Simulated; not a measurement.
## Geometry relaxation of CClFInN (charge −1)

CClFInN, charge −1, multiplicity 2, computed with r2SCAN/def2-SVP, UKS, core potentials def2-SVP.

The geometry comes from this level: PBE0-D4/def2-TZVP. Figures and captions count atoms from 1; the log counts them from 0 in places.

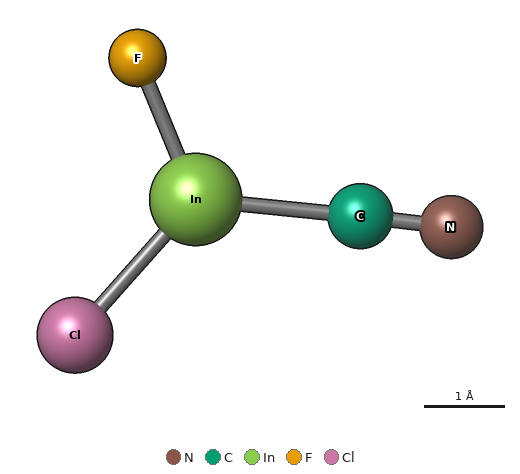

*The input geometry (ball-and-stick view, seen on its broad side). Sticks mark near contacts.*

Bond lengths as drawn: Cl–In 2.28 Å, C–In 2.08 Å, C–N 1.15 Å and F–In 1.92 Å.

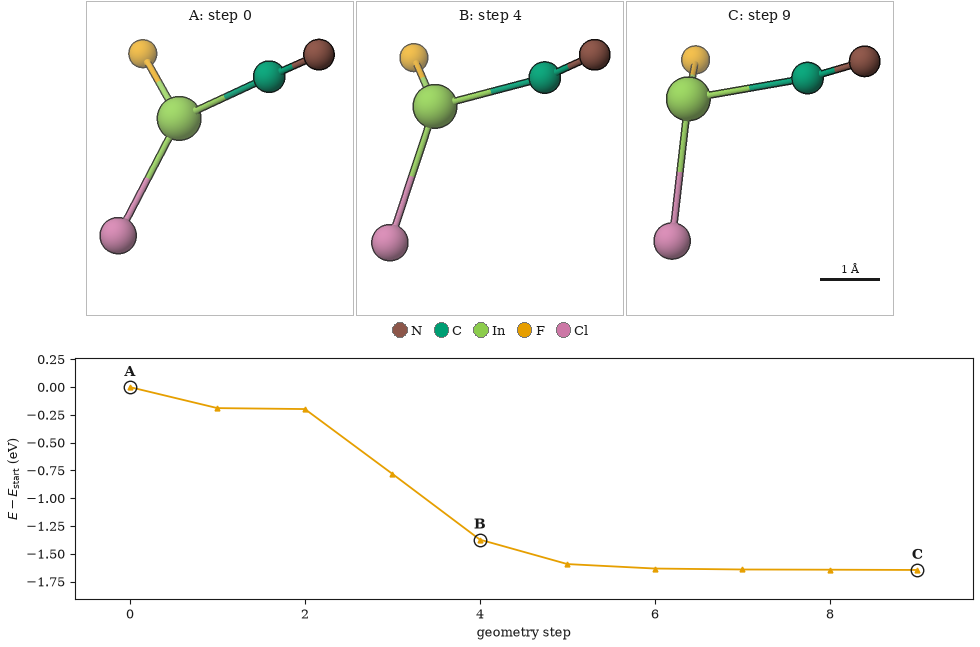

*Frames of the relaxation (ball-and-stick view, seen at a tilt) above the curves, on which the letters mark them (the first geometry is step 0 here and step 1 in the log).*

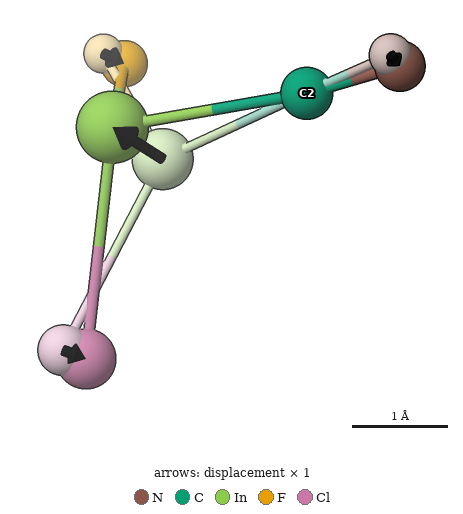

*Start (faint) and end (solid) with the displacements as black arrows, at true length (ball-and-stick view, seen at a tilt). The two geometries are laid on each other by the best rigid fit.*

The energy falls by 1.645 eV in 9 geometry steps. Largest force component: 1.9 eV/Å at the start, 0.0089 eV/Å at the end. The largest move after the best rigid fit is that of In3, 0.70 Å. Largest moves by element: In 0.70 Å, F 0.28 Å, Cl 0.27 Å, N 0.19 Å, C 0.04 Å. Among the contacts that change: In3–Cl5 2.280 → 2.461 Å, C2–In3 2.082 → 2.252 Å, In3–F4 1.924 → 2.010 Å, N1–C2 1.152 → 1.171 Å. Among the angles that change: C2–In3–Cl5 125.8° → 106.6°, C2–In3–F4 118.2° → 104.8°, F4–In3–Cl5 115.9° → 106.0°. (Atoms are counted from 1 in the order of the input.)

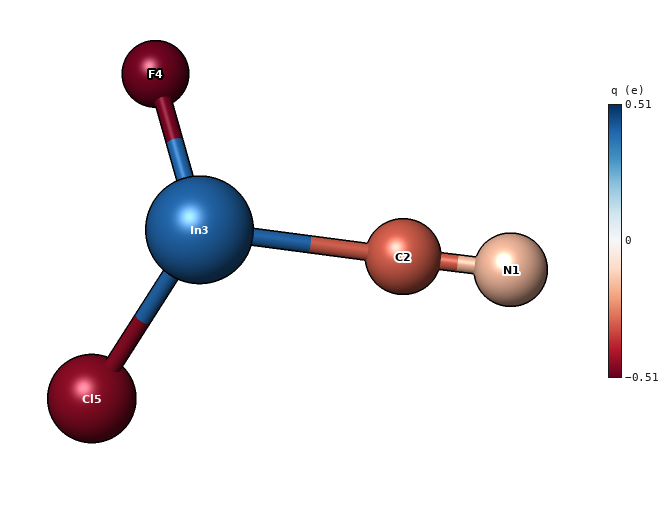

*Mulliken charges, as the colour of each atom (ball-and-stick view, seen on its broad side; atoms are numbered from 1 in the order of the input).*

By element: N −0.16, C −0.30, In +0.40, F −0.49 and Cl −0.46 e.

The input and output of the run follow.

**Input**
```yaml
crystal:
  periodic: [false, false, false]
  atoms:
    - {symbol: N, position_ang: [-1.392600, 1.451400, 1.648800]}
    - {symbol: C, position_ang: [-0.781900, 0.784400, 0.934900]}
    - {symbol: In, position_ang: [0.330400, -0.389600, -0.376400]}
    - {symbol: F, position_ang: [0.434400, -2.280900, -0.039700]}
    - {symbol: Cl, position_ang: [1.459700, 0.361000, -2.209100]}
basis:
  gaussian:
    orbitals: def2-SVP
total_charge: -1
magnetization:
  spin_polarized: true
  initial_magnetization: 1
hamiltonian:
  xc: r2scan
relax: {}
```

Run as:
```bash
dft run molecule.yaml --threads 1 --pin off --max-ram 3480MiB --events-out events.jsonl --progress --plain --runs-dir runs
```

**What the program printed**
```
The last accepted step is kept in runs//last_step.txt (removed where the run ends without a failure and the disk answers)
Functional definition: r2SCAN
  name "r2SCAN"
  parameter k0 = 0.174
  parameter k1 = 0.065
  parameter a1 = 4.9479
  exchange = r2scan_x(k0 = k0, k1 = k1, a1 = a1)
  correlation = r2scan_c
989 factors; their error is unknown
mean field evaluation 1: about -22927.0470 eV, gradient 3.0e1 eV
mean field evaluation 2: about -22813.6886 eV, gradient 1.2e2 eV
mean field evaluation 4: about -22931.5376 eV, gradient 1.7e1 eV
mean field evaluation 8: about -22932.7392 eV, gradient 2.1e-1 eV
mean field evaluation 16: about -22932.7037 eV, gradient 3.3e-3 eV
mean field evaluation 32: about -22932.6685 eV, gradient 1.7e0 eV
mean field -22932.70370749 eV, -842.7613169052 hartree, gradient 7.2e-6 eV, S^2 0.756817; 3 other end points of the search recorded, 0 dependent functions left out
the calculation of the forces begins
reference -22932.70372736 eV, -842.7613176354 hartree; 31, 30 occupied and 55, 56 virtual orbitals, 989 factors
relax step   1: F+E_penalty+E_count = -22932.70370749 eV  Δ(F+E_penalty+E_count) = +0.000e0 eV  max|allowed force component| = 1.941e0 eV/Å  Δτ_max = 0.0000 Å  (98 SCF iters, accepted)
these checks for a lower state are left out or cut short: starts, cluster_reference, orbital_swaps, neighbouring_geometries, increment
989 factors; their error is unknown
mean field -22932.89270601 eV, -842.7682624730 hartree, gradient 3.9e-6 eV, S^2 0.758031; 0 other end points of the search recorded, 0 dependent functions left out
the calculation of the forces begins
reference -22932.89272561 eV, -842.7682631931 hartree; 31, 30 occupied and 55, 56 virtual orbitals, 989 factors
relax step   2: F+E_penalty+E_count = -22932.89270601 eV  Δ(F+E_penalty+E_count) = -1.890e-1 eV  max|allowed force component| = 2.156e-1 eV/Å  Δτ_max = 0.0860 Å  (63 SCF iters, accepted)
these checks for a lower state are left out or cut short: starts, cluster_reference, orbital_swaps, neighbouring_geometries, increment
989 factors; their error is unknown
mean field evaluation 64: about -22932.9012 eV, gradient 1.7e-5 eV
mean field -22932.90124451 eV, -842.7685762570 hartree, gradient 1.6e-5 eV, S^2 0.757733; 0 other end points of the search recorded, 0 dependent functions left out
the calculation of the forces begins
reference -22932.90126409 eV, -842.7685769766 hartree; 31, 30 occupied and 55, 56 virtual orbitals, 989 factors
relax step   3: F+E_penalty+E_count = -22932.90124451 eV  Δ(F+E_penalty+E_count) = -8.538e-3 eV  max|allowed force component| = 5.330e-1 eV/Å  Δτ_max = 0.0399 Å  (51 SCF iters, accepted)
these checks for a lower state are left out or cut short: starts, cluster_reference, orbital_swaps, neighbouring_geometries, increment
989 factors; their error is unknown
mean field -22933.48439272 eV, -842.7900065583 hartree, gradient 1.6e-5 eV, S^2 0.752905; 0 other end points of the search recorded, 0 dependent functions left out
the calculation of the forces begins
reference -22933.48441214 eV, -842.7900072720 hartree; 31, 30 occupied and 55, 56 virtual orbitals, 989 factors
relax step   4: F+E_penalty+E_count = -22933.48439272 eV  Δ(F+E_penalty+E_count) = -5.831e-1 eV  max|allowed force component| = 2.730e0 eV/Å  Δτ_max = 0.1797 Å  (49 SCF iters, accepted)
these checks for a lower state are left out or cut short: starts, cluster_reference, orbital_swaps, neighbouring_geometries, increment
989 factors; their error is unknown
mean field -22934.07573694 eV, -842.8117380575 hartree, gradient 1.4e-5 eV, S^2 0.753053; 0 other end points of the search recorded, 0 dependent functions left out
the calculation of the forces begins
reference -22934.07575603 eV, -842.8117387591 hartree; 31, 30 occupied and 55, 56 virtual orbitals, 989 factors
relax step   5: F+E_penalty+E_count = -22934.07573694 eV  Δ(F+E_penalty+E_count) = -5.913e-1 eV  max|allowed force component| = 1.415e0 eV/Å  Δτ_max = 0.1949 Å  (47 SCF iters, accepted)
these checks for a lower state are left out or cut short: starts, cluster_reference, orbital_swaps, neighbouring_geometries, increment
989 factors; their error is unknown
mean field -22934.29583776 eV, -842.8198266135 hartree, gradient 2.7e-5 eV, S^2 0.753113; 0 other end points of the search recorded, 0 dependent functions left out
the calculation of the forces begins
reference -22934.29585653 eV, -842.8198273035 hartree; 31, 30 occupied and 55, 56 virtual orbitals, 989 factors
relax step   6: F+E_penalty+E_count = -22934.29583776 eV  Δ(F+E_penalty+E_count) = -2.201e-1 eV  max|allowed force component| = 4.193e-1 eV/Å  Δτ_max = 0.1949 Å  (45 SCF iters, accepted)
these checks for a lower state are left out or cut short: starts, cluster_reference, orbital_swaps, neighbouring_geometries, increment
989 factors; their error is unknown
mean field evaluation 96: about -22934.3359 eV, gradient 8.8e-4 eV
mean field -22934.33591142 eV, -842.8212992934 hartree, gradient 1.3e-5 eV, S^2 0.752945; 0 other end points of the search recorded, 0 dependent functions left out
the calculation of the forces begins
reference -22934.33593007 eV, -842.8212999789 hartree; 31, 30 occupied and 55, 56 virtual orbitals, 989 factors
relax step   7: F+E_penalty+E_count = -22934.33591142 eV  Δ(F+E_penalty+E_count) = -4.007e-2 eV  max|allowed force component| = 2.437e-1 eV/Å  Δτ_max = 0.0974 Å  (39 SCF iters, accepted)
these checks for a lower state are left out or cut short: starts, cluster_reference, orbital_swaps, neighbouring_geometries, increment
989 factors; their error is unknown
mean field -22934.34452571 eV, -842.8216158627 hartree, gradient 2.2e-5 eV, S^2 0.752866; 0 other end points of the search recorded, 0 dependent functions left out
the calculation of the forces begins
reference -22934.34454433 eV, -842.8216165469 hartree; 31, 30 occupied and 55, 56 virtual orbitals, 989 factors
relax step   8: F+E_penalty+E_count = -22934.34452571 eV  Δ(F+E_penalty+E_count) = -8.614e-3 eV  max|allowed force component| = 2.709e-1 eV/Å  Δτ_max = 0.0443 Å  (40 SCF iters, accepted)
these checks for a lower state are left out or cut short: starts, cluster_reference, orbital_swaps, neighbouring_geometries, increment
989 factors; their error is unknown
mean field -22934.34638463 eV, -842.8216841770 hartree, gradient 2.0e-5 eV, S^2 0.752836; 0 other end points of the search recorded, 0 dependent functions left out
the calculation of the forces begins
reference -22934.34640325 eV, -842.8216848612 hartree; 31, 30 occupied and 55, 56 virtual orbitals, 989 factors
relax step   9: F+E_penalty+E_count = -22934.34638463 eV  Δ(F+E_penalty+E_count) = -1.859e-3 eV  max|allowed force component| = 1.215e-1 eV/Å  Δτ_max = 0.0684 Å  (39 SCF iters, accepted)
these checks for a lower state are left out or cut short: starts, cluster_reference, orbital_swaps, neighbouring_geometries, increment
989 factors; their error is unknown
mean field -22934.34872799 eV, -842.8217702937 hartree, gradient 2.6e-5 eV, S^2 0.752844; 0 other end points of the search recorded, 0 dependent functions left out
the calculation of the forces begins
reference -22934.34874658 eV, -842.8217709769 hartree; 31, 30 occupied and 55, 56 virtual orbitals, 989 factors
relax step  10: F+E_penalty+E_count = -22934.34872799 eV  Δ(F+E_penalty+E_count) = -2.343e-3 eV  max|allowed force component| = 8.926e-3 eV/Å  Δτ_max = 0.0206 Å  (39 SCF iters, accepted)
989 factors; their error is unknown
mean field evaluation 128: about -22934.3842 eV, gradient 1.8e-1 eV
mean field -22934.34872799 eV, -842.8217702937 hartree, gradient 2.7e-5 eV, S^2 0.752844; 1 other end points of the search recorded, 0 dependent functions left out
the calculation of the forces begins
reference -22934.34874658 eV, -842.8217709769 hartree; 31, 30 occupied and 55, 56 virtual orbitals, 989 factors
Total energy: -22934.34874658 eV, -842.8217709769 hartree
Atom 0 at    -1.531713     1.433769     1.497262 Å, force    -0.008926     0.008115     0.007112 eV/Å
Atom 1 at    -0.765793     0.779348     0.900919 Å, force     0.006704    -0.008460    -0.008345 eV/Å
Atom 2 at     0.924283    -0.412131     0.009346 Å, force     0.006456     0.000674     0.005503 eV/Å
Atom 3 at     0.201973    -2.280190    -0.156612 Å, force    -0.002928    -0.001612    -0.000802 eV/Å
Atom 4 at     1.221250     0.405504    -2.292415 Å, force    -0.001306     0.001282    -0.003468 eV/Å
Dipole moment:     0.693768    -0.166024     0.032720 e Å
```

**Trajectory as extended XYZ (Å, eV, eV/Å), 10 frames, from step=1 to step=10**
```
5
Properties=species:S:1:pos:R:3:forces:R:3 step=1 energy=-22932.70371
N    -1.3926    1.4514    1.6488   -1.6511   1.7655   1.9409
C    -0.7819    0.7844    0.9349    1.5764  -1.6109  -1.8741
In    0.3304   -0.3896   -0.3764   -0.9400   0.8807   1.1412
F     0.4344   -2.2809   -0.0397    0.1564  -1.5398   0.1689
Cl    1.4597    0.3610   -2.2091    0.8583   0.5045  -1.3768
5
Properties=species:S:1:pos:R:3:forces:R:3 step=2 energy=-22932.89271
N    -1.4276    1.4945    1.6883    0.0150  -0.0312  -0.0021
C    -0.8033    0.8105    0.9591    0.0673  -0.0244  -0.1308
In    0.3088   -0.3925   -0.3435   -0.1034   0.2156   0.1595
F     0.4639   -2.3486   -0.0653    0.0374  -0.1286  -0.0411
Cl    1.5082    0.3624   -2.2801   -0.0163  -0.0314   0.0144
5
Properties=species:S:1:pos:R:3:forces:R:3 step=3 energy=-22932.90125
N    -1.4321    1.5066    1.6872    0.1146  -0.0047   0.0543
C    -0.8058    0.8223    0.9593   -0.3412  -0.0458  -0.2419
In    0.3046   -0.3889   -0.3206    0.5330   0.0781   0.4151
F     0.4838   -2.3580   -0.0986   -0.1679  -0.0067  -0.1214
Cl    1.4995    0.3443   -2.2687   -0.1385  -0.0209  -0.1061
5
Properties=species:S:1:pos:R:3:forces:R:3 step=4 energy=-22933.48439
N    -1.4699    1.5005    1.6602    0.7580  -0.3576  -0.1857
C    -0.8086    0.8227    0.9558   -2.5328   1.0678   0.4556
In    0.4493   -0.3645   -0.2170    2.7303  -0.6596   0.7726
F     0.4285   -2.3686   -0.1396   -0.6647  -0.2376  -0.2621
Cl    1.4507    0.3362   -2.3009   -0.2909   0.1870  -0.7805
5
Properties=species:S:1:pos:R:3:forces:R:3 step=5 energy=-22934.07574
N    -1.4819    1.5085    1.6656    0.2174  -0.1180  -0.0725
C    -0.8740    0.8236    0.9312   -0.9698   0.2968   0.0024
In    0.6219   -0.3692   -0.1267    1.4149  -0.4925   0.3742
F     0.3698   -2.3815   -0.1640   -0.3601   0.2803  -0.1351
Cl    1.4142    0.3449   -2.3477   -0.3025   0.0333  -0.1690
5
Properties=species:S:1:pos:R:3:forces:R:3 step=6 energy=-22934.29584
N    -1.4842    1.4929    1.6392   -0.0956   0.0261   0.0031
C    -0.9035    0.8026    0.8921    0.1458  -0.1345  -0.1591
In    0.7981   -0.3769   -0.0438    0.1324  -0.2936   0.0451
F     0.2958   -2.3433   -0.1796   -0.0331   0.4193  -0.0007
Cl    1.3439    0.3511   -2.3494   -0.1495  -0.0172   0.1115
5
Properties=species:S:1:pos:R:3:forces:R:3 step=7 energy=-22934.33591
N    -1.4923    1.4527    1.5753    0.0920  -0.1860  -0.2434
C    -0.8469    0.7782    0.8630   -0.0346   0.1775   0.2437
In    0.8834   -0.3858    0.0023   -0.0822  -0.1729  -0.0918
F     0.2347   -2.2922   -0.1683    0.0499   0.1837   0.0268
Cl    1.2711    0.3736   -2.3139   -0.0250  -0.0024   0.0648
5
Properties=species:S:1:pos:R:3:forces:R:3 step=8 energy=-22934.34453
N    -1.5076    1.4406    1.5355    0.1671  -0.2107  -0.2404
C    -0.8058    0.7728    0.8718   -0.1555   0.2331   0.2709
In    0.9085   -0.3992    0.0085   -0.0290  -0.0444  -0.0321
F     0.2142   -2.2790   -0.1599    0.0136   0.0138   0.0069
Cl    1.2407    0.3910   -2.2974    0.0038   0.0082  -0.0053
5
Properties=species:S:1:pos:R:3:forces:R:3 step=9 energy=-22934.34639
N    -1.5413    1.4340    1.4970   -0.0614   0.0769   0.0859
C    -0.7576    0.7867    0.9183    0.0053  -0.0756  -0.1158
In    0.9108   -0.4097    0.0013    0.1215  -0.0117   0.0540
F     0.2075   -2.2850   -0.1592   -0.0373   0.0004  -0.0083
Cl    1.2306    0.4004   -2.2990   -0.0281   0.0100  -0.0157
5
Properties=species:S:1:pos:R:3:forces:R:3 step=10 energy=-22934.34873
N    -1.5317    1.4338    1.4973   -0.0089   0.0081   0.0071
C    -0.7658    0.7793    0.9009    0.0067  -0.0085  -0.0083
In    0.9243   -0.4121    0.0093    0.0065   0.0007   0.0055
F     0.2020   -2.2802   -0.1566   -0.0029  -0.0016  -0.0008
Cl    1.2212    0.4055   -2.2924   -0.0013   0.0013  -0.0035
```

**Results in brief**

| quantity | value |
| --- | --- |
| outcome | converged |
| total energy | −842.821771 hartree |
| basis functions | 86 |
| largest force | 0.014 eV/Å |
| ⟨S²⟩ | 0.753 |
| SCF solution under orbital rotations | stable |
| hardware | 1 thread of Arm Neoverse V1, 24 GiB of memory available, shared host |
| wall time | 2.3 min |
| peak memory | 0.24 GiB |
